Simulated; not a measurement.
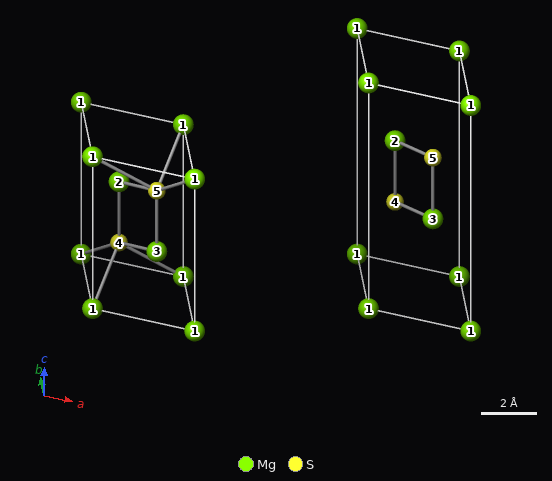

Two geometries of crystalline Mg3S2 (built on the A-type sesquioxide_164 type) (coarse preliminary run), drawn at one scale. One is the start of a relaxation, the other its converged end. The picture is a ball-and-stick view of the cell of the calculation, seen from a free direction.

Computed with DFT PBE, scalar-relativistic, plane waves, PAW. Settings: plane-wave cutoff 420 eV; k-point mesh 6 × 6 × 4; occupations gaussian; smearing width 0.1 eV; no spin polarisation; cell and atoms relaxed; force threshold 0.04 eV/Å; at most 70 steps.

### Which one is relaxed?

The right one is the relaxed one. Case: anti-A-type sesquioxide type (P-3m1, No. 164). The energy falls by 1.374 eV per cell of the calculation in 11 accepted moves (13 points after the start). Largest force component: 0.1 eV/Å at the start, 0.0064 eV/Å at the end. The pressure goes from 5.87 to 0.06 GPa. The SCF was repeated twice at an unchanged geometry on a basis and grid sized afresh for the cell, which shifted the energy by 86.6 meV per cell of the calculation at most. The largest moves relative to the cell, 0.96 Å, are those of S4 and S5. S5 goes along −c. By element the largest moves are S 0.96 Å, Mg 0.27 Å. The volume changes by +48.8 %, with a = b 4.144 → 4.148 Å (+0.1 %), c 6.447 → 9.575 Å (+48.5 %). Near-neighbour distances that change, for instance: Mg1–S4 2.867 → 4.081 Å, Mg2–S5 2.495 → 2.423 Å, Mg2–S4 2.579 → 2.598 Å. Bonds break: Mg1–S4 (2.87 → 4.08 Å), Mg1–S5 (2.87 → 4.08 Å). Among the angles between lasting bonds that change: Mg2–S4–Mg3 73.5° → 81.3°, S4–Mg3–S5 106.5° → 98.7°, S4–Mg3–S4 112.3° → 117.7°. The space group stays P-3m1 (No. 164).

Cost: the PBE cell relaxation behind this (5 atoms in its input) took 71 s of wall time on one thread of Intel Xeon Platinum 8259CL (Skylake/Cascade Lake), with a peak memory of 0.46 GiB. The command was `dft run input.yaml --threads 1 --pin off --max-ram 2560MiB --backend cpu --events-out ev --progress --plain --runs-dir out`. The host was shared, and the program was a development build.
